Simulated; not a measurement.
Run report: Ga$_{5}$As$_{2}$P$_{3}$, geometry relaxation (part 1 of 2)

Ga$_{5}$As$_{2}$P$_{3}$ (I-4m2, 10 atoms in the cell), computed with DFT PBE, scalar-relativistic, plane waves, PAW, no spin polarisation.

The structure was made by a generator, so it may or may not be a known phase.

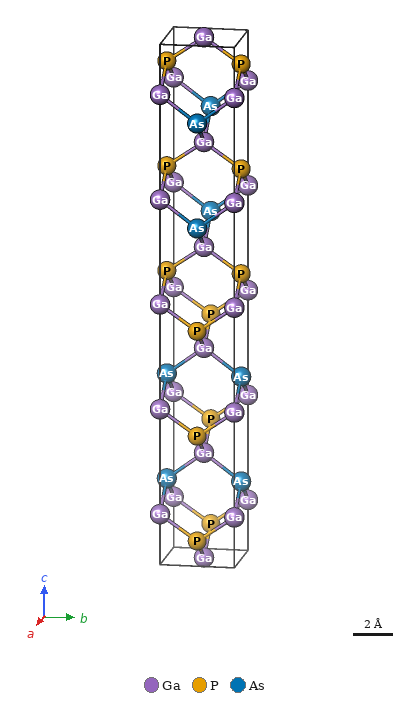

**Figure 1.** The starting structure (ball-and-stick view of the cell 2 times as large as that of the calculation, set on its symmetry axes, seen slightly off an axis). An atom can appear more than once, as a periodic image. Near neighbours in the periodic cell (some may lie outside the picture): Ga has 2 As at 2.46 Å and 2 P at 2.40 Å; Ga has 4 P at 2.40 Å; P has 4 Ga at 2.40 Å; As has 4 Ga at 2.46 Å.

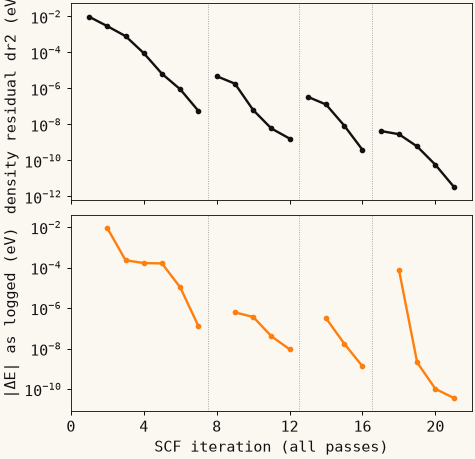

**Figure 2.** Convergence of the self-consistent field: density residual dr2 and size of the energy change against the SCF iteration. The dotted lines part the SCF passes of the relaxation: geometry steps, rejected trials and re-solves on a re-selected basis. The passes take 7, 5, 4 and 5 iterations.

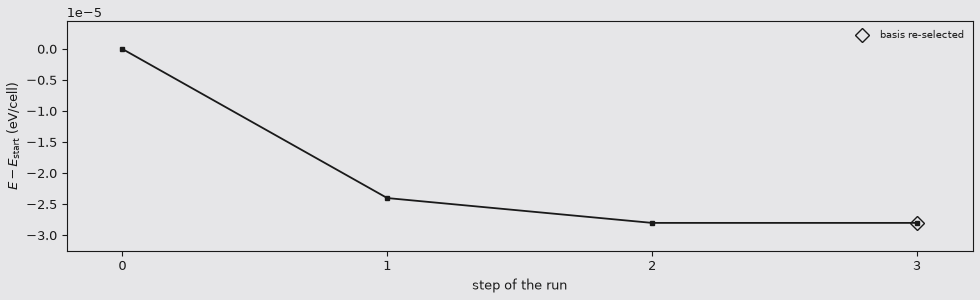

**Figure 3.** Progress of the relaxation, step by step (the first geometry is step 0 here and step 1 in the log). The atoms keep their places relative to the cell (all moves are under 0.005 Å). The space group stays I-4m2 (No. 119). The energy falls by next to nothing (0.0 meV per cell of the calculation) in 2 geometry steps. Largest force component: 0.00086 eV/Å at the start, under 0.0001 eV/Å at the end. The pressure goes from 0.00 to 0.00 GPa. A last SCF at the same geometry on a re-selected plane-wave basis shifts the energy by next to nothing (0.0 meV per cell of the calculation).

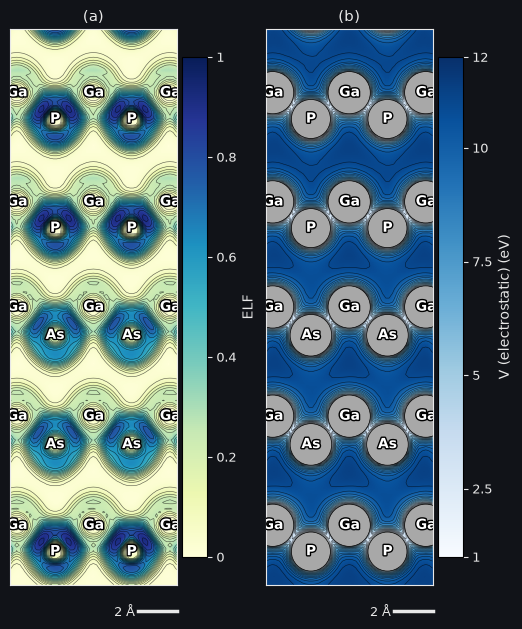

**Figure 4.** (a) ELF; (b) electrostatic potential (local pseudopotential plus Hartree) felt by an electron on the (100) plane of the conventional cell. Grey discs, where drawn, cover atomic cores. Ga–P (2.40 Å): the ELF is about 0.75 at the midpoint. Ga–As (2.46 Å): the ELF peaks at about 0.80 between the atoms (a shared electron pair). Outside the cores the potential energy rises away from the atoms and is highest about 2.4 Å from the nearest atoms; outside the discs it spans about 10 eV, and its zero is arbitrary. In a PAW calculation such maps are meaningful between the atoms, not at the nuclei.

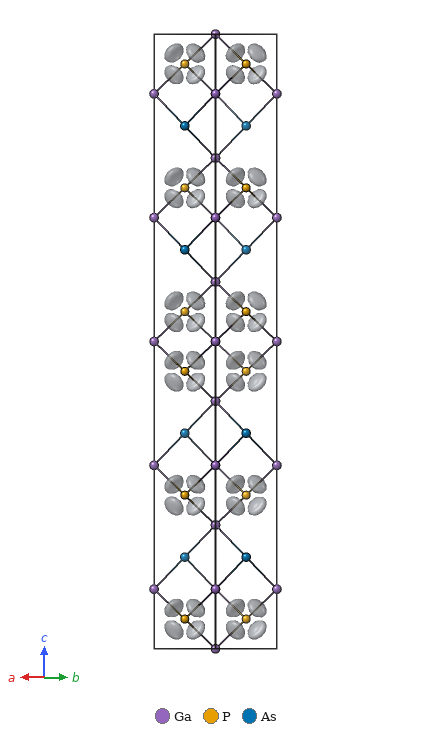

**Figure 5.** Isosurface of the electron localisation function at 0.85 (grey), seen along [110]. Core shells and regions of very low density are left out. Sticks mark near contacts. The outline is the cell set on symmetry axes. Values along the shortest contacts: Ga–P (2.40 Å): the ELF is about 0.75 at the midpoint. Ga–As (2.46 Å): the ELF peaks at about 0.80 between the atoms, which marks a shared electron pair.

The input and output of the run follow.

## Input file
```yaml
crystal:
  lattice:
    - [-1.9787545121, 1.9787545121, 14.0162538275]
    - [1.9787545121, -1.9787545121, 14.0162538275]
    - [1.9787545121, 1.9787545121, -14.0162538275]
  atoms:
    - { symbol: Ga, position: [0.9029936467, 0.9029936467, 0.0] }
    - { symbol: Ga, position: [0.5, 0.5, 0.0] }
    - { symbol: Ga, position: [0.0970063533, 0.0970063533, 0.0] }
    - { symbol: Ga, position: [0.70143514, 0.70143514, 0.0] }
    - { symbol: Ga, position: [0.29856486, 0.29856486, 0.0] }
    - { symbol: P, position: [0.5485215124, 0.0485215124, 0.5] }
    - { symbol: P, position: [0.75, 0.25, 0.5] }
    - { symbol: P, position: [0.9514784876, 0.4514784876, 0.5] }
    - { symbol: As, position: [0.1492247888, 0.6492247888, 0.5] }
    - { symbol: As, position: [0.3507752112, 0.8507752112, 0.5] }
basis:
  ecutwfc: 420
kpoints:
  mp_grid: { grid: [10, 10, 10] }
hamiltonian:
  xc: pbe
scf:
  occupations: { method: fixed }
output:
  forces: true
  stress: true
  eigenvalues: true
  write_density: true
  write_potential: true
  elf: true
  volumetric_format: npy
relax:
  adjacent_minimum: "off"
  f_tol: 0.001
  max_steps: 60
  cell: { stress_tol: 0.01 }
```

Launched with:
```bash
dft run input.yaml --threads 4 --pin off --max-ram 8192MiB --backend cpu --events-out ev --progress --plain --runs-dir out
```

## Output
```
basis.fft_grid_basis auto: the FFT boxes are laid along the combinations [[1, -1, 0], [0, 1, 0], [1, 0, 1]] of the cell's own vectors, 5.597, 14.293 and 3.958 Å long. The dense box has 40×96×27 points. Along the cell's own vectors, as sized, it would have 96×96×96, 8.53 times as many. Of the 8 symmetry operations that the crystal satisfies within crystal.symmetry.tolerance (time reversal apart; of a slab, those that keep its plane) the dense box along the cell's own vectors carries 8, and the one as laid loses 7 of those. basis.fft_grid_basis: typed keeps the cell's own vectors: state it where this run's energies or levels are differenced outside the engine with another run's, or held beside a run that keeps those vectors. Those combinations have planes normal to reciprocal vector 3, as the cell's own vectors have. Each planar average written beside output.write_density, output.write_potential has a row for each plane of the box: 27. The volumetric files lie along those combinations, not along the cell's own vectors: a cube or XSF file states them, and fields.json those of NumPy files.
Engine: dft, x86_64-unknown-linux-gnu
Pseudopotentials: kind: paw
Pseudopotential: Ga, paw, valence charge 13, recommended cutoff 420 eV (normal), Ga.paw
Pseudopotential: P, paw, valence charge 5, recommended cutoff 420 eV (normal), P.paw
Pseudopotential: As, paw, valence charge 15, recommended cutoff 420 eV (normal), As.paw
Functional definition: PBE
  parameter kappa = 0.804
  parameter beta = 0.06672455060314922
  exchange = pbe_x(kappa = kappa, mu = beta*pi^2/3)
  correlation = pbe_c(beta = beta)
Crystal: 10 atoms, lattice volume = 219.521 Å³
Basis set: ecut = 420 eV, 4307 PW (Γ), FFT grids on a1−a2, a2, a1+a3, exchange–correlation on 80×192×54 points (8 copies of the dense FFT grid, shifted against one another)
Bands: 66, of which v1, the nominal top of the filled ones, is band 55 counted from 1 (54 counted from 0)
Symmetry: 8 space group operations
Space group: I-4m2 (ITA 119), of the structure as read, at distance tolerance 6.0e-5 Å
k-points: 102 of 1000 (time reversal used)
Non-local potential: Ga, projectors of the file, l = 0: 2, l = 1: 2, l = 2: 3, l = 3: 1
Non-local potential: P, projectors of the file, l = 0: 2, l = 1: 2, l = 2: 2
Non-local potential: As, projectors of the file, l = 0: 2, l = 1: 2, l = 2: 3, l = 3: 1
PAW form: soft (Blöchl's): semilocal exchange-correlation on the pseudo side does not see the compensation charge
PAW one-centre angular grid: Ga, 590 points (default); XC on 64 Gauss nodes
PAW one-centre angular grid: P, 110 points (default); XC on 64 Gauss nodes
PAW one-centre angular grid: As, 590 points (default); XC on 64 Gauss nodes
Initial density: superposition of atomic densities (neutral atoms: chi_scale 0, normalization atom), corrected by the library's trained network
Initial wavefunctions: pseudopotential atomic-orbital guess
Functional: x = pbe(κ = 0.804, μ = 0.2195149727645171), c = pbe(β = 0.06672455060314922)
SCF iter   1: F=—  HF=-30898.323854 eV  |F-HF|=—  |Δ(HF+E_count)|=         —  Δρ=1.60e-3  dr2=9.63e-3  ethr=1.77e-3  ⟨swp⟩=5.2  Hψ=22042  notcnv=0  defer=783
preconditioner: auto → Resta (q_TF=auto, 2.432 Å⁻¹)  ε∞=3.9  [insulator: Δε(μ)=0.939 eV  Ē_g=13.924 eV  n_scr=62 (ndim 8)  ℏωp=23.8 eV  f_vac=0.042  ε∞_Penn≈3.9]
SCF iter   2: F=—  HF=-30898.314976 eV  |F-HF|=—  |Δ(HF+E_count)|=   8.88e-3  Δρ=1.03e-3  dr2=2.89e-3  ethr=8.75e-6  ⟨swp⟩=2.9  Hψ=12948  notcnv=0  defer=918
SCF iter   3: F=—  HF=-30898.314746 eV  |F-HF|=—  |Δ(HF+E_count)|=   2.30e-4  Δρ=4.60e-4  dr2=8.07e-4  ethr=2.63e-6  ⟨swp⟩=2.0  Hψ=10994  notcnv=0  defer=918
SCF iter   4: F=—  HF=-30898.314914 eV  |F-HF|=—  |Δ(HF+E_count)|=   1.68e-4  Δρ=1.80e-4  dr2=9.13e-5  ethr=7.34e-7  ⟨swp⟩=2.0  Hψ=8388  notcnv=0  defer=918
SCF iter   5: F=—  HF=-30898.315074 eV  |F-HF|=—  |Δ(HF+E_count)|=   1.60e-4  Δρ=4.41e-5  dr2=6.51e-6  ethr=8.30e-8  ⟨swp⟩=2.0  Hψ=10793  notcnv=0  defer=875
SCF iter   6: F=—  HF=-30898.315085 eV  |F-HF|=—  |Δ(HF+E_count)|=   1.05e-5  Δρ=1.38e-5  dr2=8.99e-7  ethr=5.92e-9  ⟨swp⟩=2.6  Hψ=11950  notcnv=0  defer=900
SCF iter   7: F=-30898.315085 eV  HF=-30898.315085 eV  |F-HF|=8.09e-8  |Δ(HF+E_count)|=   1.27e-7  Δρ=5.36e-6  dr2=5.61e-8  ethr=9.09e-11  ⟨swp⟩=18.3  Hψ=59903  notcnv=0
SCF 1 converged in 7 iterations: F = -30898.315085 eV  dr2 = 5.61e-8
  greatest PAW one-centre occupation: 0.999 electrons in one spin orbital (limit 2), on the As atom at site 8 (counted from 0), in its partial waves of l = 2
relax step   1: F+E_penalty+E_count = -30898.31508472 eV  Δ(F+E_penalty+E_count) = +0.000e0 eV  max|allowed force component| = 8.607e-4 eV/Å  Δτ_max = 0.0000 Å  P = +0.001 GPa  Ω = 219.521 Å³  (7 SCF iters, dr2 threshold 1.00e-7 eV, accepted)
Crystal: 10 atoms, lattice volume = 219.523 Å³
Initial density: handed on by an earlier stage of this run
Initial wavefunctions: those handed on with the density
iter 1 solved again at ethr=5.04e-9 eV; its pass at ethr=3.10e-3 eV (dr2=5.54e-6 eV) is discarded
SCF iter   1: F=—  HF=-30898.315108 eV  |F-HF|=—  |Δ(HF+E_count)|=         —  Δρ=5.44e-5  dr2=4.80e-6  ethr=5.04e-9  ⟨swp⟩=3.2  Hψ=25594  notcnv=0  defer=555
preconditioner: auto → Resta (q_TF=auto, 2.432 Å⁻¹)  ε∞=3.9  [insulator: Δε(μ)=0.946 eV  Ē_g=13.904 eV  n_scr=62 (ndim 8)  ℏωp=23.8 eV  f_vac=0.034  ε∞_Penn≈3.9]
SCF iter   2: F=—  HF=-30898.315109 eV  |F-HF|=—  |Δ(HF+E_count)|=   6.09e-7  Δρ=3.28e-5  dr2=1.85e-6  ethr=4.36e-9  ⟨swp⟩=1.0  Hψ=6204  notcnv=0  defer=555
SCF iter   3: F=—  HF=-30898.315109 eV  |F-HF|=—  |Δ(HF+E_count)|=   3.67e-7  Δρ=5.58e-6  dr2=6.38e-8  ethr=1.68e-9  ⟨swp⟩=2.0  Hψ=8367  notcnv=0  defer=556
SCF iter   4: F=—  HF=-30898.315109 eV  |F-HF|=—  |Δ(HF+E_count)|=   4.08e-8  Δρ=2.27e-6  dr2=5.99e-9  ethr=5.80e-11  ⟨swp⟩=2.1  Hψ=11858  notcnv=0  defer=556
SCF iter   5: F=-30898.315109 eV  HF=-30898.315109 eV  |F-HF|=2.00e-10  |Δ(HF+E_count)|=   9.19e-9  Δρ=7.47e-7  dr2=1.65e-9  ethr=4.04e-12  ⟨swp⟩=13.9  Hψ=48264  notcnv=0
SCF 2 converged in 5 iterations: F = -30898.315109 eV  dr2 = 1.65e-9
relax step   2: F+E_penalty+E_count = -30898.31510909 eV  Δ(F+E_penalty+E_count) = -2.437e-5 eV  max|allowed force component| = 3.039e-4 eV/Å  Δτ_max = 0.0000 Å  P = +0.001 GPa  Ω = 219.523 Å³  energy of the carried Pulay correction = -4.399e-7 eV  (5 SCF iters, dr2 threshold 4.45e-9 eV, accepted)
Crystal: 10 atoms, lattice volume = 219.524 Å³
iter 1 solved again at ethr=3.62e-10 eV; its pass at ethr=3.10e-3 eV (dr2=3.98e-7 eV) is discarded
SCF iter   1: F=—  HF=-30898.315112 eV  |F-HF|=—  |Δ(HF+E_count)|=         —  Δρ=1.48e-5  dr2=3.43e-7  ethr=3.62e-10  ⟨swp⟩=3.2  Hψ=25571  notcnv=0  defer=13
preconditioner: auto → Resta (q_TF=auto, 2.432 Å⁻¹)  ε∞=3.9  [insulator: Δε(μ)=0.946 eV  Ē_g=13.903 eV  n_scr=62 (ndim 8)  ℏωp=23.8 eV  f_vac=0.034  ε∞_Penn≈3.9]
SCF iter   2: F=—  HF=-30898.315113 eV  |F-HF|=—  |Δ(HF+E_count)|=   3.17e-7  Δρ=8.86e-6  dr2=1.29e-7  ethr=3.12e-10  ⟨swp⟩=1.1  Hψ=6209  notcnv=0  defer=13
SCF iter   3: F=—  HF=-30898.315113 eV  |F-HF|=—  |Δ(HF+E_count)|=   1.74e-8  Δρ=1.05e-6  dr2=8.64e-9  ethr=1.18e-10  ⟨swp⟩=2.0  Hψ=8172  notcnv=0  defer=13
SCF iter   4: F=-30898.315113 eV  HF=-30898.315113 eV  |F-HF|=4.26e-10  |Δ(HF+E_count)|=   1.33e-9  Δρ=5.80e-7  dr2=3.89e-10  ethr=1.00e-12  ⟨swp⟩=10.6  Hψ=49287  notcnv=0
SCF 3 converged in 4 iterations: F = -30898.315113 eV  dr2 = 3.89e-10
relax step   3: F+E_penalty+E_count = -30898.31511267 eV  Δ(F+E_penalty+E_count) = -3.579e-6 eV  max|allowed force component| = 2.546e-5 eV/Å  Δτ_max = 0.0000 Å  P = +0.000 GPa  Ω = 219.524 Å³  energy of the carried Pulay correction = -6.254e-7 eV  (4 SCF iters, dr2 threshold 6.53e-10 eV, accepted)
Initial wavefunctions: pseudopotential atomic-orbital guess (no wavefunctions were taken with the density)
iter 1 solved again at ethr=3.41e-7 eV; its pass at ethr=3.10e-3 eV (dr2=3.75e-4 eV) is discarded
```

Timing: the PBE cell relaxation behind this (10 atoms in its input) needed 6.4 min (wall time) on 4 threads of AMD EPYC (Zen 3), with a peak memory of 1.4 GiB. The host was shared, so the time is rough. The program was a development build.
